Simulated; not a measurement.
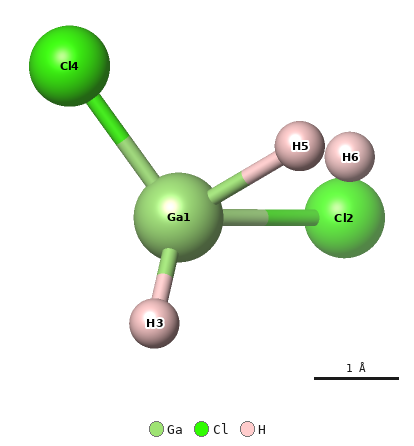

The starting structure (ball-and-stick view, seen at a tilt; atoms are numbered from 1 in the order of the input). Sticks mark near contacts. Bond lengths as drawn: Cl–Ga 2.24 to 2.59 Å and Ga–H 1.57 to 1.87 Å.

# Geometry relaxation of GaH3Cl2

GaH3Cl2, computed with RKS LDA/def2-SVP.

The input holds or restrains some coordinates. It belongs to a series of runs on one base structure; here: pulled along the bonds that form and break, towards end A. Figures and captions count atoms from 1; the log counts them from 0 in places.

**Input file**
```yaml
crystal:
  periodic: [false, false, false]
  atoms:
    - { symbol: Ga, position_ang: [0.0, 0.0, 0.0] }
    - { symbol: Cl, position_ang: [0.0, 0.0, 2.59] }
    - { symbol: H, position_ang: [1.3596, 0.0, -0.785] }
    - { symbol: Cl, position_ang: [-1.9398, 0.0, -1.12] }
    - { symbol: H, position_ang: [-0.2395, -1.7584, 0.5897] }
    - { symbol: H, position_ang: [-0.2038, -1.4964, 1.5637] }
basis:
  gaussian: { orbitals: def2-SVP }
hamiltonian:
  xc: lda
relax:
  f_tol: 0.15
  max_steps: 25
  restrain:
    - { distance: [0, 4], at: 2.77, k: 30.0 }
    - { distance: [5, 1], at: 2.57, k: 30.0 }
    - { distance: [0, 1], at: 2.24, k: 30.0 }
    - { distance: [5, 4], at: 0.66, k: 30.0 }
output:
  orbitals: {}
```

Machine: 1 thread of Arm Neoverse V1, 24 GiB of memory available, shared host.

Launch command:
```bash
dft run input.yaml --threads 1 --pin off --max-ram 2048MiB --backend cpu --events-out ev --progress --plain --runs-dir out
```

**The program's output**
```
The last accepted step is kept in [file] (removed where the run ends without a failure and the disk answers)
Engine: dft, aarch64-unknown-linux-gnu
Functional definition: SPW92
  exchange = slater_x
  correlation = pw_c
919 factors; their error is unknown
mean field evaluation 1: about -77291.9575 eV, gradient 3.6e1 eV
mean field evaluation 2: about -77287.5604 eV, gradient 6.1e1 eV
mean field evaluation 4: about -77293.8023 eV, gradient 3.0e0 eV
mean field evaluation 8: about -77293.7789 eV, gradient 8.8e-2 eV
mean field -77293.77887218 eV, -2840.4939819476 hartree, gradient 4.7e-5 eV, S^2 0.000000; 0 other end points of the search recorded, 0 dependent functions left out
the calculation of the forces begins
reference -77293.77890548 eV, -2840.4939831715 hartree; 34, 34 occupied and 49, 49 virtual orbitals, 919 factors
relax step   1: F+E_penalty+E_count = -77293.77887218 eV  Δ(F+E_penalty+E_count) = +0.000e0 eV  max|allowed force component| = 1.711e0 eV/Å  E_restraint = 24.12039076 eV  max|allowed force component, restraints' pulls added| = 2.437e1 eV/Å  Δτ_max = 0.0000 Å  (24 SCF iters, accepted)
  distance Ga 0 - H 4 = 1.8700 Å
  distance H 5 - Cl 1 = 1.8259 Å
  distance Ga 0 - Cl 1 = 2.5900 Å
  distance H 5 - H 4 = 1.0093 Å
these checks for a lower state are left out or cut short: starts, cluster_reference, orbital_swaps, neighbouring_geometries, increment
919 factors; their error is unknown
mean field evaluation 16: about -77293.5285 eV, gradient 1.1e1 eV
mean field -77294.06975882 eV, -2840.5046718345 hartree, gradient 1.1e-5 eV, S^2 0.000000; 0 other end points of the search recorded, 0 dependent functions left out
the calculation of the forces begins
reference -77294.06979228 eV, -2840.5046730642 hartree; 34, 34 occupied and 49, 49 virtual orbitals, 919 factors
relax step   2: F+E_penalty+E_count = -77294.06975882 eV  Δ(F+E_penalty+E_count) = -2.909e-1 eV  max|allowed force component| = 2.084e0 eV/Å  E_restraint = 9.78605296 eV  max|allowed force component, restraints' pulls added| = 1.527e1 eV/Å  Δτ_max = 0.1948 Å  (33 SCF iters, accepted)
  distance Ga 0 - H 4 = 2.1954 Å
  distance H 5 - Cl 1 = 2.0968 Å
  distance Ga 0 - Cl 1 = 2.5198 Å
  distance H 5 - H 4 = 0.8016 Å
these checks for a lower state are left out or cut short: starts, cluster_reference, orbital_swaps, neighbouring_geometries, increment
919 factors; their error is unknown
mean field -77294.24361354 eV, -2840.5110608775 hartree, gradient 1.9e-5 eV, S^2 0.000000; 0 other end points of the search recorded, 0 dependent functions left out
the calculation of the forces begins
reference -77294.24364645 eV, -2840.5110620870 hartree; 34, 34 occupied and 49, 49 virtual orbitals, 919 factors
relax step   3: F+E_penalty+E_count = -77294.24361354 eV  Δ(F+E_penalty+E_count) = -1.739e-1 eV  max|allowed force component| = 3.254e0 eV/Å  E_restraint = 1.60601731 eV  max|allowed force component, restraints' pulls added| = 8.178e0 eV/Å  Δτ_max = 0.1946 Å  (31 SCF iters, accepted)
  distance Ga 0 - H 4 = 2.5251 Å
  distance H 5 - Cl 1 = 2.3975 Å
  distance Ga 0 - Cl 1 = 2.3644 Å
  distance H 5 - H 4 = 0.7027 Å
these checks for a lower state are left out or cut short: starts, cluster_reference, orbital_swaps, neighbouring_geometries, increment
919 factors; their error is unknown
mean field evaluation 32: about -77294.6177 eV, gradient 9.7e0 eV
mean field -77294.69055295 eV, -2840.5274855979 hartree, gradient 2.6e-5 eV, S^2 0.000000; 0 other end points of the search recorded, 0 dependent functions left out
the calculation of the forces begins
reference -77294.69058616 eV, -2840.5274868185 hartree; 34, 34 occupied and 49, 49 virtual orbitals, 919 factors
relax step   4: F+E_penalty+E_count = -77294.69055295 eV  Δ(F+E_penalty+E_count) = -4.469e-1 eV  max|allowed force component| = 3.054e0 eV/Å  E_restraint = 0.04729068 eV  max|allowed force component, restraints' pulls added| = 2.249e0 eV/Å  Δτ_max = 0.1999 Å  (26 SCF iters, accepted)
  distance Ga 0 - H 4 = 2.7355 Å
  distance H 5 - Cl 1 = 2.5661 Å
  distance Ga 0 - Cl 1 = 2.2213 Å
  distance H 5 - H 4 = 0.7000 Å
these checks for a lower state are left out or cut short: starts, cluster_reference, orbital_swaps, neighbouring_geometries, increment
919 factors; their error is unknown
mean field -77295.02564927 eV, -2840.5398001604 hartree, gradient 1.9e-5 eV, S^2 0.000000; 0 other end points of the search recorded, 0 dependent functions left out
the calculation of the forces begins
reference -77295.02568224 eV, -2840.5398013722 hartree; 34, 34 occupied and 49, 49 virtual orbitals, 919 factors
relax step   5: F+E_penalty+E_count = -77295.02564927 eV  Δ(F+E_penalty+E_count) = -3.351e-1 eV  max|allowed force component| = 1.258e0 eV/Å  E_restraint = 0.13516126 eV  max|allowed force component, restraints' pulls added| = 5.887e-1 eV/Å  Δτ_max = 0.1661 Å  (31 SCF iters, accepted)
  distance Ga 0 - H 4 = 2.7439 Å
  distance H 5 - Cl 1 = 2.5808 Å
  distance Ga 0 - Cl 1 = 2.2028 Å
  distance H 5 - H 4 = 0.7427 Å
these checks for a lower state are left out or cut short: starts, cluster_reference, orbital_swaps, neighbouring_geometries, increment
919 factors; their error is unknown
mean field -77295.00672775 eV, -2840.5391048076 hartree, gradient 2.2e-5 eV, S^2 0.000000; 0 other end points of the search recorded, 0 dependent functions left out
the calculation of the forces begins
reference -77295.00676074 eV, -2840.5391060199 hartree; 34, 34 occupied and 49, 49 virtual orbitals, 919 factors
relax step   6: F+E_penalty+E_count = -77295.00672775 eV  Δ(F+E_penalty+E_count) = +1.892e-2 eV  max|allowed force component| = 1.432e0 eV/Å  E_restraint = 0.10685048 eV  max|allowed force component, restraints' pulls added| = 3.432e-1 eV/Å  Δτ_max = 0.0982 Å  (25 SCF iters, accepted)
  distance Ga 0 - H 4 = 2.7607 Å
  distance H 5 - Cl 1 = 2.5778 Å
  distance Ga 0 - Cl 1 = 2.2030 Å
  distance H 5 - H 4 = 0.7349 Å
these checks for a lower state are left out or cut short: starts, cluster_reference, orbital_swaps, neighbouring_geometries, increment
919 factors; their error is unknown
mean field -77295.00734985 eV, -2840.5391276691 hartree, gradient 1.3e-5 eV, S^2 0.000000; 0 other end points of the search recorded, 0 dependent functions left out
the calculation of the forces begins
reference -77295.00738287 eV, -2840.5391288827 hartree; 34, 34 occupied and 49, 49 virtual orbitals, 919 factors
relax step   7: F+E_penalty+E_count = -77295.00734985 eV  Δ(F+E_penalty+E_count) = -6.221e-4 eV  max|allowed force component| = 1.559e0 eV/Å  E_restraint = 0.09469664 eV  max|allowed force component, restraints' pulls added| = 1.100e-1 eV/Å  Δτ_max = 0.0929 Å  (27 SCF iters, accepted)
  distance Ga 0 - H 4 = 2.7659 Å
  distance H 5 - Cl 1 = 2.5746 Å
  distance Ga 0 - Cl 1 = 2.2062 Å
  distance H 5 - H 4 = 0.7316 Å
919 factors; their error is unknown
mean field evaluation 64: about -77290.7862 eV, gradient 5.5e1 eV
```

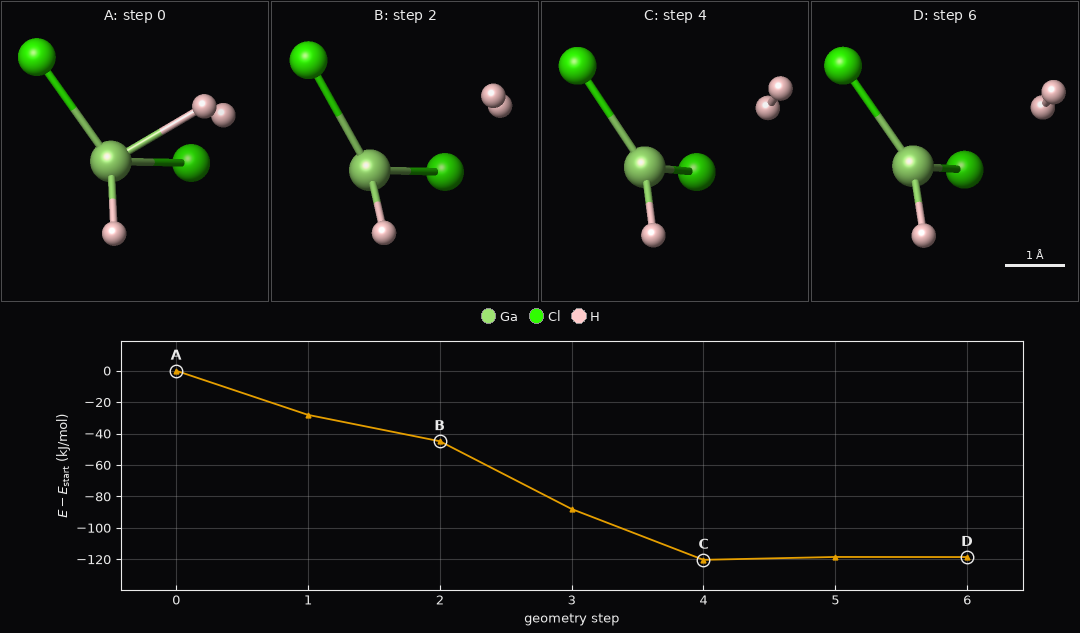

Frames of the restrained relaxation (ball-and-stick view, seen at a tilt) above the curves, on which the letters mark them (the first geometry is step 0 here and step 1 in the log).

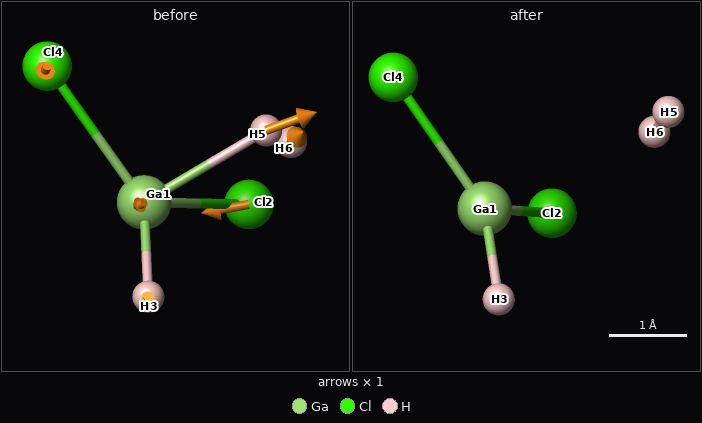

Before (left) and after (right) the restrained relaxation, at one scale (ball-and-stick view, seen at a tilt). The orange arrows give the displacements, at true length. The largest move after the best rigid fit is that of H5, 0.72 Å. By element the largest moves are H 0.72 Å, Cl 0.64 Å, Ga 0.21 Å. Among the contacts that change: Ga1–H5 1.870 → 2.766 Å, Ga1–Cl2 2.590 → 2.206 Å, H5–H6 1.009 → 0.732 Å, Ga1–Cl4 2.240 → 2.118 Å. New bonds form: H5–H6 (1.01 → 0.73 Å). Among the angles that change: Cl2–Ga1–Cl4 120.0° → 113.9°, H3–Ga1–Cl4 120.0° → 125.2°. After 6 geometry steps the energy has fallen by 118.5 kJ/mol. Largest force component: 1.7 eV/Å at the start, 1.6 eV/Å at the end. (Atoms are counted from 1 in the order of the input.)

```
mean field -77295.00734985 eV, -2840.5391276691 hartree, gradient 1.4e-5 eV, S^2 0.000000; 1 other end points of the search recorded, 0 dependent functions left out
the calculation of the forces begins
reference -77295.00738287 eV, -2840.5391288827 hartree; 34, 34 occupied and 49, 49 virtual orbitals, 919 factors
Total energy: -77295.00738287 eV, -2840.5391288827 hartree
Atom 0 at     0.004420     0.207677     0.057835 Å, force    -0.163632     0.062910     1.119085 eV/Å
Atom 1 at    -0.089737     0.506432     2.241669 Å, force     0.046042    -0.014319    -0.965855 eV/Å
Atom 2 at     1.363079     0.074282    -0.660072 Å, force     0.051763    -0.038036    -0.056876 eV/Å
Atom 3 at    -1.882644     0.280583    -0.901501 Å, force     0.043969    -0.004451    -0.003731 eV/Å
Atom 4 at    -0.225962    -2.442293     0.815892 Å, force    -0.083474    -1.559151    -1.446656 eV/Å
Atom 5 at    -0.192656    -1.881481     1.284577 Å, force     0.105334     1.553048     1.354033 eV/Å
Dipole moment:     0.256245    -0.138819    -0.222580 e Å
```

**Trajectory as extended XYZ (Å, eV, eV/Å), 7 frames, from step=1 to step=7**
```
6
Properties=species:S:1:pos:R:3:forces:R:3 step=1 energy=-77293.77887
Ga    0.0000    0.0000    0.0000   -1.2218  -1.1303   0.8684
Cl    0.0000    0.0000    2.5900   -0.0473   0.2946  -1.4928
H     1.3596    0.0000   -0.7850   -0.1224   0.2672   0.3418
Cl   -1.9398    0.0000   -1.1200    1.2292   0.2938   0.9157
H    -0.2395   -1.7584    0.5897    0.0736  -0.0115   1.0784
H    -0.2038   -1.4964    1.5637    0.0888   0.2862  -1.7115
6
Properties=species:S:1:pos:R:3:forces:R:3 step=2 energy=-77294.06976
Ga    0.0094    0.1562    0.0430   -1.1419  -0.9645   1.3400
Cl    0.0160    0.1262    2.5626   -0.0128   0.7426  -2.0840
H     1.3570    0.0050   -0.7798   -0.2761   0.2220   0.3782
Cl   -1.9242    0.0054   -1.1081    1.3976   0.3144   1.0378
H    -0.2612   -1.9244    0.6894   -0.0445  -0.4228  -0.5276
H    -0.2205   -1.6232    1.4312    0.0777   0.1083  -0.1445
6
Properties=species:S:1:pos:R:3:forces:R:3 step=3 energy=-77294.24361
Ga    0.0132    0.3307    0.1201   -0.6962  -1.3041   0.6906
Cl    0.0338    0.2960    2.4842   -0.0862   0.5556  -2.1531
H     1.3423    0.0095   -0.7663   -0.5930   0.4620   0.6233
Cl   -1.8878    0.0140   -1.0798    1.3626   0.4923   1.1201
H    -0.2824   -2.1034    0.7234   -0.2426  -1.6448  -3.2536
H    -0.2426   -1.8016    1.3567    0.2554   1.4390   2.9727
6
Properties=species:S:1:pos:R:3:forces:R:3 step=4 energy=-77294.69055
Ga    0.0438    0.3658    0.1174   -1.6498  -0.6985   1.2349
Cl    0.0356    0.4320    2.3378   -0.0912   0.3254  -1.2645
H     1.2589    0.0722   -0.6845    1.0824   0.0827  -0.4894
Cl   -1.8088    0.0632   -1.0044    0.6330   0.3718   0.6424
H    -0.3051   -2.2754    0.7381   -0.3117  -1.8716  -3.0544
H    -0.2480   -1.9125    1.3340    0.3373   1.7902   2.9310
6
Properties=species:S:1:pos:R:3:forces:R:3 step=5 energy=-77295.02565
Ga    0.0168    0.2088    0.1021   -0.1933  -0.0047   0.9887
Cl   -0.0540    0.5225    2.2813    0.0131  -0.0165  -0.9715
H     1.3491    0.0831   -0.6578    0.1503  -0.0069  -0.0310
Cl   -1.8518    0.1835   -0.8982   -0.0066   0.0516   0.0528
H    -0.2869   -2.4288    0.7948   -0.1706  -1.2579  -1.0660
H    -0.1966   -1.8240    1.2163    0.2072   1.2346   1.0271
6
Properties=species:S:1:pos:R:3:forces:R:3 step=6 energy=-77295.00673
Ga    0.0206    0.2466    0.0850   -0.4090  -0.1297   1.0727
Cl   -0.0498    0.4972    2.2726    0.0082   0.0542  -0.9888
H     1.3385    0.0945   -0.6751    0.2961   0.0150  -0.1061
Cl   -1.8493    0.1967   -0.9234    0.0738   0.0730   0.1117
H    -0.2791   -2.4070    0.7848   -0.1815  -1.3445  -1.4318
H    -0.2043   -1.8829    1.2945    0.2124   1.3320   1.3423
6
Properties=species:S:1:pos:R:3:forces:R:3 step=7 energy=-77295.00735
Ga    0.0044    0.2077    0.0578   -0.1636   0.0629   1.1191
Cl   -0.0897    0.5064    2.2417    0.0460  -0.0143  -0.9659
H     1.3631    0.0743   -0.6601    0.0518  -0.0380  -0.0569
Cl   -1.8826    0.2806   -0.9015    0.0440  -0.0045  -0.0037
H    -0.2260   -2.4423    0.8159   -0.0835  -1.5592  -1.4467
H    -0.1927   -1.8815    1.2846    0.1053   1.5530   1.3540
```

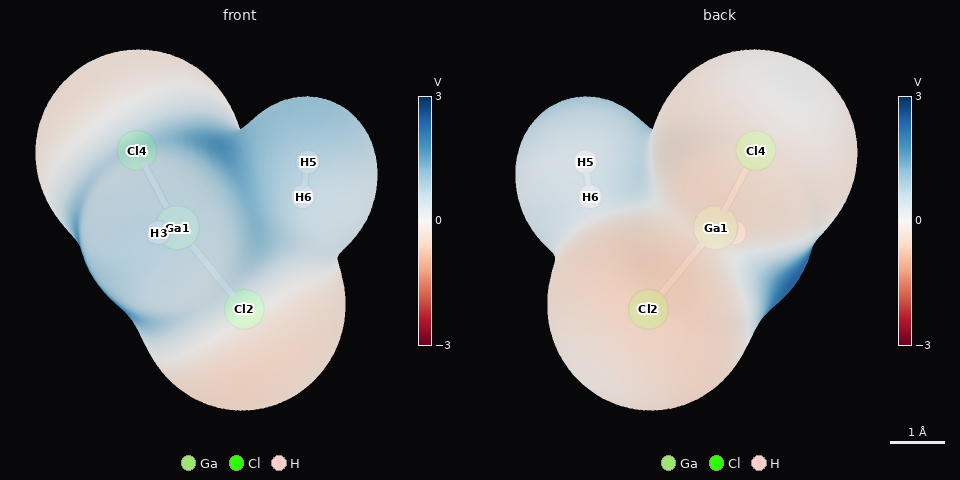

The electrostatic potential painted on the density surface at 0.002 e/bohr³, seen face on and from behind; red is negative and blue positive. A positive charge is drawn to the negative regions and a negative charge to the positive ones.

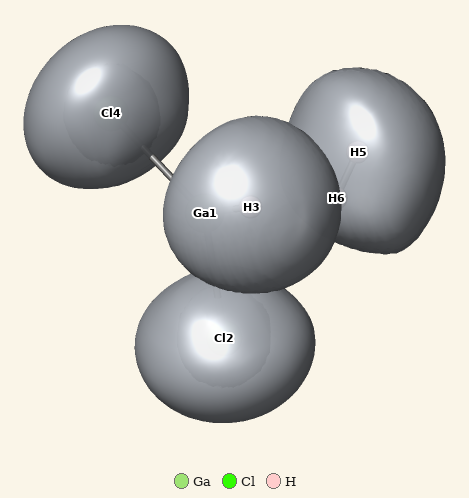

Isosurface of the electron localisation function at 0.75 (grey), seen at a tilt. Core shells and regions of very low density are left out. Along the contacts the grid gives the following. Ga1···H6 (2.43 Å): the ELF is only about 0.10 between them (a non-bonded, intermolecular contact). Ga–Cl (2.12 Å): the ELF peaks at about 0.85 in the valence shell of Cl, 0.8 Å from its nucleus, and is about 0.55 at the midpoint.

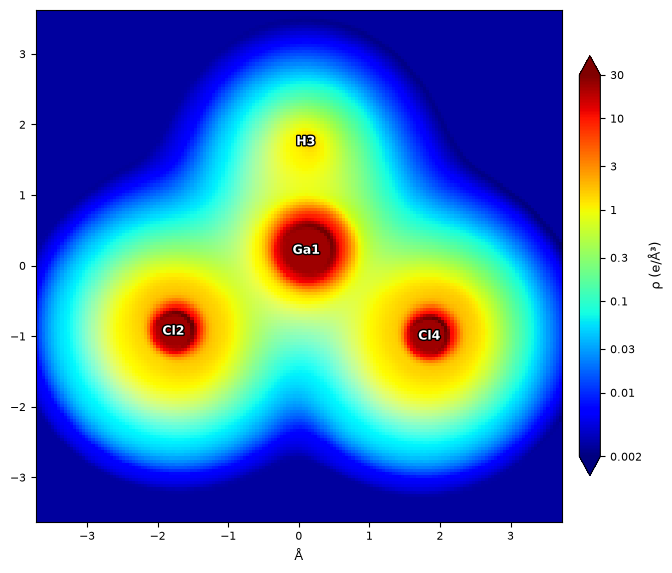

Total electron density on the plane of atoms Cl2, Ga1 and Cl4. The section cuts through Ga, Cl and H sites. Ga–Cl (2.12 Å): ρ is about 0.72 e/Å³ halfway. Ga–Cl (2.21 Å): ρ is about 0.62 e/Å³ halfway.

**Key numbers**

| quantity | value |
| --- | --- |
| outcome | converged under the restraints of the input |
| total energy | −77295.0074 eV |
| mean-field energy | −77295.0074 eV |
| largest force (length of the vector) at the end, held atoms and coordinates included | 2.129 eV/Å |
| wall time | 12 s |
| peak memory | 0.12 GiB |
